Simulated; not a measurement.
# Single-point calculation of DyTe

The run: single-point calculation of DyTe (Fm-3m, 4 atoms in the cell). Method and program: DFT r2SCAN+U, scalar-relativistic, plane waves, PAW, Ueff = 4 eV on Dy atom 1 f; Ueff = 4 eV on Dy atom 3 f.

The structure was built on a prototype by a generator; it need not be a known phase. The run did not end well. It belongs to a series of runs on one base structure; here: random orbitals: pairs, high filling. Figures and captions count atoms from 1; the log counts them from 0 in places.

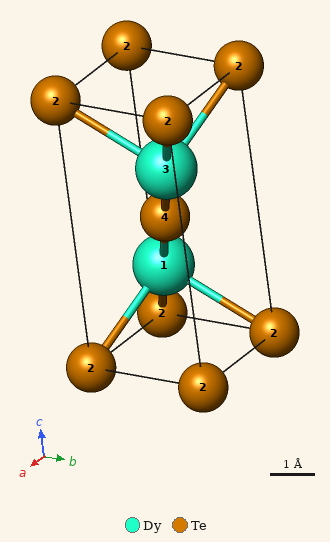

Fig. 1: The structure as given in the input (ball-and-stick view of the reduced cell, seen slightly off an axis; atoms are numbered from 1 in the order of the input). An atom can appear more than once, as a periodic image. Near neighbours in the periodic cell (some may lie outside the picture): Dy has 6 Te at 3.05 Å; Te has 6 Dy at 3.05 Å.

### The input
```yaml
crystal:
  lattice:
    - [0.0, 3.04599851, 3.04599851]
    - [3.04599851, 0.0, 3.04599851]
    - [6.09199702, 6.09199702, 0.0]
  atoms:
    - { symbol: Dy, position: [0.5, 0.5, 0.25], spin: 5.0 }
    - { symbol: Te, position: [0.0, 0.0, 0.0] }
    - { symbol: Dy, position: [0.5, 0.5, 0.75], spin: -5.0 }
    - { symbol: Te, position: [0.0, 0.0, 0.5] }
basis:
  ecutwfc: 500
  ecutrho_ratio: 4
kpoints:
  mp_grid: { grid: [5, 5, 5] }
hamiltonian:
  xc: r2scan
  hubbard:
    sites:
      - { site: 0, l: f, u_eff: 4.0, starting_ns: [{ spin: up, occupation_matrix: s0up }, { spin: down, occupation_matrix: s0down }] }
      - { site: 2, l: f, u_eff: 4.0, starting_ns: [{ spin: up, occupation_matrix: s2up }, { spin: down, occupation_matrix: s2down }] }
    occupation_matrices:
      s0up:
        matrix:
          - [0.97, 0.0, 0.0, 0.0, 0.0, 0.0, 0.0]
          - [0.0, 0.97, 0.0, 0.0, 0.0, 0.0, 0.0]
          - [0.0, 0.0, 0.97, 0.0, 0.0, 0.0, 0.0]
          - [0.0, 0.0, 0.0, 0.97, 0.0, 0.0, 0.0]
          - [0.0, 0.0, 0.0, 0.0, 0.97, 0.0, 0.0]
          - [0.0, 0.0, 0.0, 0.0, 0.0, 0.97, 0.0]
          - [0.0, 0.0, 0.0, 0.0, 0.0, 0.0, 0.97]
      s0down:
        matrix:
          - [0.02, 0.0, 0.0, 0.0, 0.0, 0.0, 0.0]
          - [0.0, 0.02, 0.0, 0.0, 0.0, 0.0, 0.0]
          - [0.0, 0.0, 0.495, 0.0, 0.475, 0.0, 0.0]
          - [0.0, 0.0, 0.0, 0.73413, 0.0, 0.41042, 0.0]
          - [0.0, 0.0, 0.475, 0.0, 0.495, 0.0, 0.0]
          - [0.0, 0.0, 0.0, 0.41042, 0.0, 0.25587, 0.0]
          - [0.0, 0.0, 0.0, 0.0, 0.0, 0.0, 0.02]
      s2up:
        matrix:
          - [0.02, 0.0, 0.0, 0.0, 0.0, 0.0, 0.0]
          - [0.0, 0.02, 0.0, 0.0, 0.0, 0.0, 0.0]
          - [0.0, 0.0, 0.495, 0.0, 0.475, 0.0, 0.0]
          - [0.0, 0.0, 0.0, 0.73413, 0.0, 0.41042, 0.0]
          - [0.0, 0.0, 0.475, 0.0, 0.495, 0.0, 0.0]
          - [0.0, 0.0, 0.0, 0.41042, 0.0, 0.25587, 0.0]
          - [0.0, 0.0, 0.0, 0.0, 0.0, 0.0, 0.02]
      s2down:
        matrix:
          - [0.97, 0.0, 0.0, 0.0, 0.0, 0.0, 0.0]
          - [0.0, 0.97, 0.0, 0.0, 0.0, 0.0, 0.0]
          - [0.0, 0.0, 0.97, 0.0, 0.0, 0.0, 0.0]
          - [0.0, 0.0, 0.0, 0.97, 0.0, 0.0, 0.0]
          - [0.0, 0.0, 0.0, 0.0, 0.97, 0.0, 0.0]
          - [0.0, 0.0, 0.0, 0.0, 0.0, 0.97, 0.0]
          - [0.0, 0.0, 0.0, 0.0, 0.0, 0.0, 0.97]
    ns_hold: { iters: 12 }
scf:
  occupations: { method: gaussian, width: 0.05 }
  lower_state_search: "off"
  max_iter: 150
output:
  forces: true
  stress: true
  eigenvalues: true
  populations: true
  hubbard: { sites: [{ site: 0, l: f }, { site: 2, l: f }] }
magnetization:
  spin_polarized: true
```

Run as:
```bash
dft run input.yaml --threads 4 --pin off --max-ram 6144MiB --backend cpu --events-out ev --progress --plain --runs-dir out
```

### Log
```
Warning: crystal.symmetry: narrowed to the stabiliser of the occupation matrices — unitary ops 12 → 2, anti-unitary 12 → 2; lowered by the specified shells (site 0, l: f), (site 2, l: f); largest admitted image defect 4.4e-16, smallest excluded 4.7e-1 — at a splitting's scale: the group the occupation matrices' own texture admits
Dy: projections on atomic orbitals take those of the free atom [Kr 4d10] 4f10 5s2 5p6 5d0 6s2, of charge +0.00 (hamiltonian.pseudopotentials.projection_atoms); the dataset's partial waves leave at most 3.1e-4 of an orbital's norm unspanned inside its sphere
Te: projections on atomic orbitals take those of the free atom [Kr] 4d10 5s2 5p4, of charge +0.00 (hamiltonian.pseudopotentials.projection_atoms); the dataset's partial waves leave at most 7.8e-6 of an orbital's norm unspanned inside its sphere
Engine: dft, aarch64-unknown-linux-gnu
Pseudopotentials: kind: paw
Pseudopotential: Dy, paw, valence charge 20, recommended cutoff 500 eV (meta_gga), Dy.paw
Pseudopotential: Te, paw, valence charge 16, recommended cutoff 500 eV (meta_gga), Te.paw
Functional definition: r2SCAN
  parameter k0 = 0.174
  parameter k1 = 0.065
  parameter a1 = 4.9479
  exchange = r2scan_x(k0 = k0, k1 = k1, a1 = a1)
  correlation = r2scan_c
Crystal: 4 atoms, lattice volume = 113.044 Å³
Basis set: ecut = 500 eV, 2917 PW (Γ), exchange–correlation on 128×128×256 points (64 copies of the dense FFT grid, shifted against one another)
Bands: 50, of which v1, the nominal top of the filled ones, is band 36 counted from 1 (35 counted from 0)
Symmetry: 2 space group operations
k-points: 63 of 125
Non-local potential: Dy, projectors of the file, l = 0: 3, l = 1: 2, l = 2: 2, l = 3: 3
Non-local potential: Te, projectors of the file, l = 0: 2, l = 1: 2, l = 2: 2, l = 3: 2
PAW form: soft (Blöchl's): semilocal exchange-correlation on the pseudo side does not see the compensation charge
PAW frozen core: Dy, regenerated for the run's functional (the file was generated under x = pbe(κ = 0.804, μ = 0.2195149727645171), c = pbe(β = 0.06672455060314922))
PAW frozen core: Te, regenerated for the run's functional (the file was generated under x = pbe(κ = 0.804, μ = 0.2195149727645171), c = pbe(β = 0.06672455060314922))
PAW one-centre angular grid: Dy, 2702 points (default); XC on 160 Gauss nodes
PAW one-centre angular grid: Te, 590 points (default); XC on 160 Gauss nodes
Initial density: superposition of atomic densities (chi_scale 0.1, normalization cell, long waves kept (reshape's long-wave potential 0.00 eV rms))
Starting moments: Σ|m| = 10 μB on 2 of 4 sites
Initial wavefunctions: pseudopotential atomic-orbital guess
Functional: x = r2scan, c = r2scan; τ floored in thin density (d = 2e-4 eV/Å³)
SCF iter   1: F=—  HF=-35224.844724 eV  |F-HF|=—  |Δ(HF+E_count)|=         —  Δρ=1.14e-1 (↑1.14e-1 ↓1.14e-1)  dr2=1.18e1  dr2_τ=3.25e-1  dr2_m=1.10e1  M=0.000 μB ∫|m|=8.990 μB  β_m=0.30  ethr=3.10e-3  ⟨swp⟩=5.4  Hψ=11042  notcnv=0  defer=56
preconditioner: auto → Kerker (q_TF=auto, 2.531 Å⁻¹)  [metal: Δε(μ)=0.001 eV  Ē_g=10.299 eV  σ=0.050 eV  W_gap=0.01  n_scr=28 (ndim 8)  ℏωp=22.6 eV  f_vac=0.000  D(μ)=54.19/eV (n_scr^D=1526)]
spin=Collinear: Kerker preconditioning applied to the charge; magnetization (m = ρ↑ − ρ↓) channel mixes plain (no charge-response kernel on spin).
SCF iter   2: F=—  HF=-35226.325675 eV  |F-HF|=—  |Δ(HF+E_count)|=    1.48e0  Δρ=1.33e-1 (↑1.33e-1 ↓1.33e-1)  dr2=4.09e0  dr2_τ=7.03e-2  dr2_m=1.63e1  M=0.000 μB ∫|m|=11.045 μB  β_m=1.00  ethr=3.10e-3  ⟨swp⟩=5.7  Hψ=7563  notcnv=0  defer=293  κ⁻¹=1.0e0(r=1)
SCF iter   3: F=—  HF=-35221.153520 eV  |F-HF|=—  |Δ(HF+E_count)|=    5.17e0  Δρ=2.04e-2 (↑2.04e-2 ↓2.04e-2)  dr2=9.31e-1  dr2_τ=5.43e-2  dr2_m=2.11e-1  M=0.000 μB ∫|m|=10.075 μB  β_m=0.30  ethr=3.10e-3  ⟨swp⟩=3.0  Hψ=6762  notcnv=0  defer=456  κ⁻¹=1.1e-2(r=2)
SCF iter   4: F=—  HF=-35225.520071 eV  |F-HF|=—  |Δ(HF+E_count)|=    4.37e0  Δρ=1.36e-2 (↑1.36e-2 ↓1.36e-2)  dr2=2.57e-1  dr2_τ=4.15e-3  dr2_m=1.45e-1  M=0.000 μB ∫|m|=9.956 μB  β_m=0.30  ethr=1.29e-3  ⟨swp⟩=3.3  Hψ=7015  notcnv=0  defer=311  κ⁻¹=7.8e-4(r=3)
SCF iter   5: F=—  HF=-35227.809094 eV  |F-HF|=—  |Δ(HF+E_count)|=    2.29e0  Δρ=1.70e-2 (↑1.70e-2 ↓1.70e-2)  dr2=5.85e-1  dr2_τ=1.82e-3  dr2_m=1.02e-1  M=0.000 μB ∫|m|=10.464 μB  β_m=1.00  ethr=3.57e-4  ⟨swp⟩=4.9  Hψ=7964  notcnv=0  defer=351  κ⁻¹=2.6e-4(r=4)
SCF iter   6: F=—  HF=-35228.478637 eV  |F-HF|=—  |Δ(HF+E_count)|=   6.70e-1  Δρ=6.28e-3 (↑6.28e-3 ↓6.28e-3)  dr2=3.29e-2  dr2_τ=1.46e-3  dr2_m=2.97e-2  M=0.000 μB ∫|m|=10.191 μB  β_m=0.30  ethr=3.57e-4  ⟨swp⟩=3.2  Hψ=6399  notcnv=0  defer=382  κ⁻¹=5.2e-5(r=5)
SCF iter   7: F=—  HF=-35229.196853 eV  |F-HF|=—  |Δ(HF+E_count)|=   7.18e-1  Δρ=7.43e-3 (↑7.43e-3 ↓7.43e-3)  dr2=2.01e-1  dr2_τ=6.84e-4  dr2_m=2.27e-3  M=0.000 μB ∫|m|=10.370 μB  β_m=1.00  ethr=4.57e-5  ⟨swp⟩=3.5  Hψ=6352  notcnv=0  defer=380  κ⁻¹=9.5e-6(r=6)
SCF iter   8: F=—  HF=-35229.520358 eV  |F-HF|=—  |Δ(HF+E_count)|=   3.24e-1  Δρ=4.55e-3 (↑4.55e-3 ↓4.55e-3)  dr2=6.55e-2  dr2_τ=6.81e-4  dr2_m=4.22e-3  M=0.000 μB ∫|m|=10.288 μB  β_m=0.30  ethr=4.57e-5  ⟨swp⟩=2.7  Hψ=5816  notcnv=0  defer=380  κ⁻¹=3.6e-6(r=7)
SCF iter   9: F=—  HF=-35229.719568 eV  |F-HF|=—  |Δ(HF+E_count)|=   1.99e-1  Δρ=4.59e-3 (↑4.59e-3 ↓4.59e-3)  dr2=2.79e-4  dr2_τ=4.45e-4  dr2_m=2.17e-2  M=0.000 μB ∫|m|=10.180 μB  β_m=0.30  ethr=4.57e-5  ⟨swp⟩=2.2  Hψ=6404  notcnv=0  defer=384  κ⁻¹=5.7e-7(r=8)
SCF iter  10: F=—  HF=-35229.831099 eV  |F-HF|=—  |Δ(HF+E_count)|=   1.12e-1  Δρ=3.76e-3 (↑3.76e-3 ↓3.76e-3)  dr2=1.92e-4  dr2_τ=2.55e-4  dr2_m=1.45e-2  M=0.000 μB ∫|m|=10.164 μB  β_m=0.30  ethr=3.88e-7  ⟨swp⟩=3.0  Hψ=7161  notcnv=0  defer=384  κ⁻¹=1.8e-6(r=8)
SCF iter  11: F=—  HF=-35229.890555 eV  |F-HF|=—  |Δ(HF+E_count)|=   5.95e-2  Δρ=2.63e-3 (↑2.63e-3 ↓2.63e-3)  dr2=7.42e-4  dr2_τ=1.59e-4  dr2_m=6.99e-3  M=0.000 μB ∫|m|=10.167 μB  β_m=0.30  ethr=2.66e-7  ⟨swp⟩=3.0  Hψ=7728  notcnv=0  defer=384  κ⁻¹=6.7e-7(r=8)
SCF iter  12: F=—  HF=-35229.922187 eV  |F-HF|=—  |Δ(HF+E_count)|=   3.16e-2  Δρ=2.09e-3 (↑2.09e-3 ↓2.09e-3)  dr2=8.60e-4  dr2_τ=9.77e-5  dr2_m=4.26e-3  M=0.000 μB ∫|m|=10.161 μB  β_m=0.30  ethr=2.66e-7  ⟨swp⟩=2.3  Hψ=5574  notcnv=0  defer=384
Mixer restart at iter 12: flushing history
spin-set hold released at iteration 12 (site moments contracting): the magnetisation degrees of freedom join the quasi-Newton model from the next iteration; the mixer history was flushed
SCF iter  13: F=—  HF=-35229.939141 eV  |F-HF|=—  |Δ(HF+E_count)|=   1.70e-2  Δρ=1.98e-3 (↑1.98e-3 ↓1.98e-3)  dr2=5.74e-5  dr2_τ=6.82e-5  dr2_m=4.03e-3  M=0.000 μB ∫|m|=10.141 μB  β_m=0.30  ethr=2.66e-7  ⟨swp⟩=2.3  Hψ=5074  notcnv=0  defer=384  κ⁻¹=1.0e0(r=1)
Mixer restart at iter 13: flushing history
SCF iter  14: F=-35230.658276 eV  HF=-35229.939970 eV  |F-HF|=7.18e-1  |Δ(HF+E_count)|=         —  Δρ=1.99e-3 (↑1.99e-3 ↓1.99e-3)  dr2=6.65e-5  dr2_τ=6.81e-5  dr2_m=4.07e-3  M=0.000 μB ∫|m|=10.140 μB  β_m=0.30  ethr=7.97e-8  ⟨swp⟩=1.1  Hψ=2981  notcnv=0  defer=384
SCF iter  15: F=-35230.822599 eV  HF=-35230.358860 eV  |F-HF|=4.64e-1  |Δ(HF+E_count)|=   4.19e-1  Δρ=1.42e-2 (↑1.42e-2 ↓1.42e-2)  dr2=2.69e-1  dr2_τ=3.43e-4  dr2_m=1.20e-1  M=0.000 μB ∫|m|=9.835 μB  β_m=0.30  ethr=7.97e-8  ⟨swp⟩=3.9  Hψ=7740  notcnv=0  defer=384  κ⁻¹=1.0e0(r=1)
SCF iter  16: F=-35230.815790 eV  HF=-35230.351680 eV  |F-HF|=4.64e-1  |Δ(HF+E_count)|=   7.18e-3  Δρ=1.42e-2 (↑1.42e-2 ↓1.42e-2)  dr2=2.72e-1  dr2_τ=3.37e-4  dr2_m=1.21e-1  M=0.000 μB ∫|m|=9.836 μB  β_m=0.30  ethr=7.97e-8  ⟨swp⟩=2.0  Hψ=5406  notcnv=0  defer=384  κ⁻¹=3.3e-5(r=2)
SCF iter  17: F=-35230.713358 eV  HF=-35231.589381 eV  |F-HF|=8.76e-1  |Δ(HF+E_count)|=    1.24e0  Δρ=3.30e-2 (↑3.30e-2 ↓3.30e-2)  dr2=1.72e0  dr2_τ=2.02e-3  dr2_m=6.22e-1  M=0.000 μB ∫|m|=8.953 μB  β_m=0.30  ethr=7.97e-8  ⟨swp⟩=6.4  Hψ=17729  notcnv=0  defer=395  κ⁻¹=4.0e-6(r=3)
SCF iter  18: F=-35231.091062 eV  HF=-35231.697270 eV  |F-HF|=6.06e-1  |Δ(HF+E_count)|=   1.08e-1  Δρ=2.53e-2 (↑2.53e-2 ↓2.53e-2)  dr2=1.14e0  dr2_τ=1.14e-3  dr2_m=3.61e-1  M=0.000 μB ∫|m|=8.747 μB  β_m=0.30  ethr=7.97e-8  ⟨swp⟩=6.0  Hψ=14144  notcnv=0  defer=493  κ⁻¹=1.7e-6(r=4)
SCF iter  19: F=-35231.466496 eV  HF=-35231.765601 eV  |F-HF|=2.99e-1  |Δ(HF+E_count)|=   6.83e-2  Δρ=1.66e-2 (↑1.66e-2 ↓1.66e-2)  dr2=5.49e-1  dr2_τ=6.54e-4  dr2_m=1.62e-1  M=0.000 μB ∫|m|=8.664 μB  β_m=0.30  ethr=7.97e-8  ⟨swp⟩=6.2  Hψ=13658  notcnv=0  defer=471  κ⁻¹=7.1e-7(r=5)
SCF iter  20: F=-35231.626839 eV  HF=-35231.784023 eV  |F-HF|=1.57e-1  |Δ(HF+E_count)|=   1.84e-2  Δρ=6.94e-3 (↑6.94e-3 ↓6.94e-3)  dr2=1.29e-1  dr2_τ=2.04e-4  dr2_m=2.19e-2  M=0.000 μB ∫|m|=8.562 μB  β_m=0.30  ethr=7.97e-8  ⟨swp⟩=6.8  Hψ=13746  notcnv=0  defer=469  κ⁻¹=4.8e-7(r=6)
SCF iter  21: F=-35231.737410 eV  HF=-35231.783967 eV  |F-HF|=4.66e-2  |Δ(HF+E_count)|=   5.58e-5  Δρ=5.87e-3 (↑5.87e-3 ↓5.87e-3)  dr2=7.89e-2  dr2_τ=8.28e-5  dr2_m=1.05e-2  M=0.000 μB ∫|m|=8.646 μB  β_m=0.30  ethr=7.97e-8  ⟨swp⟩=6.3  Hψ=13166  notcnv=0  defer=465  κ⁻¹=3.7e-7(r=7)
SCF iter  22: F=-35231.580838 eV  HF=-35231.803759 eV  |F-HF|=2.23e-1  |Δ(HF+E_count)|=   1.98e-2  Δρ=1.18e-2 (↑1.18e-2 ↓1.18e-2)  dr2=3.02e-1  dr2_τ=1.31e-4  dr2_m=5.25e-2  M=0.000 μB ∫|m|=8.641 μB  β_m=0.30  ethr=7.97e-8  ⟨swp⟩=6.1  Hψ=11949  notcnv=0  defer=465  κ⁻¹=3.4e-7(r=8)
SCF iter  23: F=-35231.630298 eV  HF=-35231.796464 eV  |F-HF|=1.66e-1  |Δ(HF+E_count)|=   7.29e-3  Δρ=1.05e-2 (↑1.05e-2 ↓1.05e-2)  dr2=2.36e-1  dr2_τ=1.09e-4  dr2_m=4.26e-2  M=0.000 μB ∫|m|=8.631 μB  β_m=0.30  ethr=7.97e-8  ⟨swp⟩=3.3  Hψ=6777  notcnv=0  defer=461  κ⁻¹=4.2e-7(r=8)
SCF iter  24: F=-35231.779838 eV  HF=-35231.778534 eV  |F-HF|=1.30e-3  |Δ(HF+E_count)|=   1.79e-2  Δρ=1.31e-3 (↑1.31e-3 ↓1.31e-3)  dr2=2.63e-3  dr2_τ=6.35e-6  dr2_m=1.05e-3  M=0.000 μB ∫|m|=8.604 μB  β_m=0.30  ethr=7.97e-8  ⟨swp⟩=6.2  Hψ=11852  notcnv=0  defer=461  κ⁻¹=1.7e-6(r=8)
SCF iter  25: F=-35231.771924 eV  HF=-35231.782953 eV  |F-HF|=1.10e-2  |Δ(HF+E_count)|=   4.42e-3  Δρ=2.69e-3 (↑2.69e-3 ↓2.69e-3)  dr2=1.70e-2  dr2_τ=6.08e-6  dr2_m=2.07e-3  M=0.000 μB ∫|m|=8.601 μB  β_m=0.30  ethr=7.97e-8  ⟨swp⟩=4.2  Hψ=9986  notcnv=0  defer=460  κ⁻¹=8.2e-7(r=8)
SCF iter  26: F=-35231.785351 eV  HF=-35231.784711 eV  |F-HF|=6.39e-4  |Δ(HF+E_count)|=   1.76e-3  Δρ=5.25e-4 (↑5.25e-4 ↓5.25e-4)  dr2=7.31e-4  dr2_τ=6.94e-7  dr2_m=4.03e-5  M=0.000 μB ∫|m|=8.608 μB  β_m=0.30  ethr=7.97e-8  ⟨swp⟩=5.1  Hψ=8632  notcnv=0  defer=460  κ⁻¹=5.2e-7(r=8)
SCF iter  27: F=-35231.788175 eV  HF=-35231.787272 eV  |F-HF|=9.03e-4  |Δ(HF+E_count)|=   2.56e-3  Δρ=2.76e-4 (↑2.76e-4 ↓2.76e-4)  dr2=1.40e-4  dr2_τ=1.08e-6  dr2_m=2.83e-5  M=0.000 μB ∫|m|=8.616 μB  β_m=0.30  ethr=7.97e-8  ⟨swp⟩=5.1  Hψ=6772  notcnv=0  defer=460  κ⁻¹=4.4e-7(r=8)
SCF iter  28: F=-35231.792262 eV  HF=-35231.792073 eV  |F-HF|=1.89e-4  |Δ(HF+E_count)|=   4.80e-3  Δρ=5.77e-4 (↑5.77e-4 ↓5.77e-4)  dr2=8.93e-4  dr2_τ=7.46e-7  dr2_m=7.97e-5  M=0.000 μB ∫|m|=8.629 μB  β_m=0.30  ethr=7.97e-8  ⟨swp⟩=5.5  Hψ=7532  notcnv=0  defer=460  κ⁻¹=4.8e-7(r=8)
```

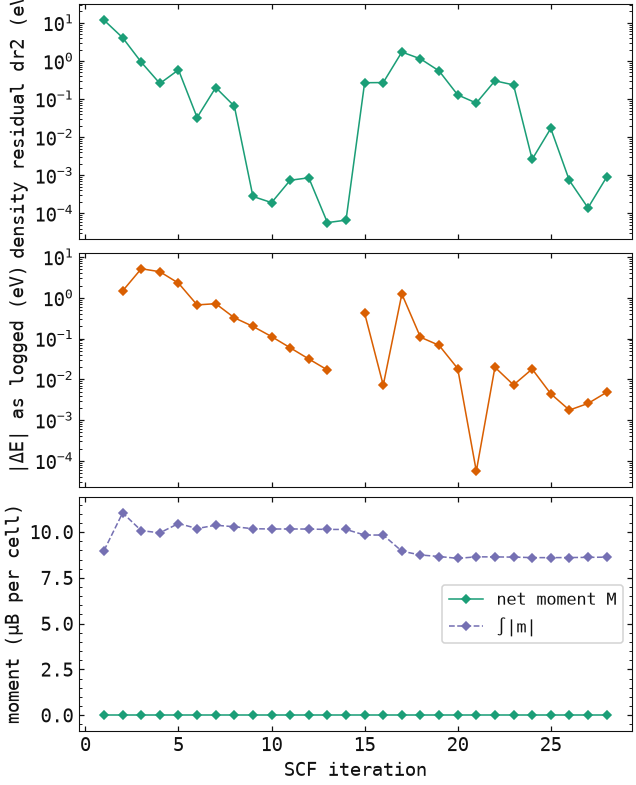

Fig. 2: Convergence of the self-consistent field: density residual dr2, size of the energy change and magnetic moment against the SCF iteration. The run ended after 28 iterations. The net moment stays at 0.0 μB per cell.

```
Error: SIGTERM received: cancelled by the caller after 28 completed SCF iterations
```

### What the run reported

```csv
quantity,value
outcome,stopped at the time limit
space group (tolerance 0.01 Å),Fm-3m (225)
hardware,"4 threads of Arm Neoverse V2, 24 GiB of memory available, shared host"
wall time,46 s (CPU time 3 min)
peak memory,1.3 GiB
```

### What went wrong

The run was cut off by its time limit, so the output is incomplete. Warnings of the run: the occupation matrices lower the symmetry.
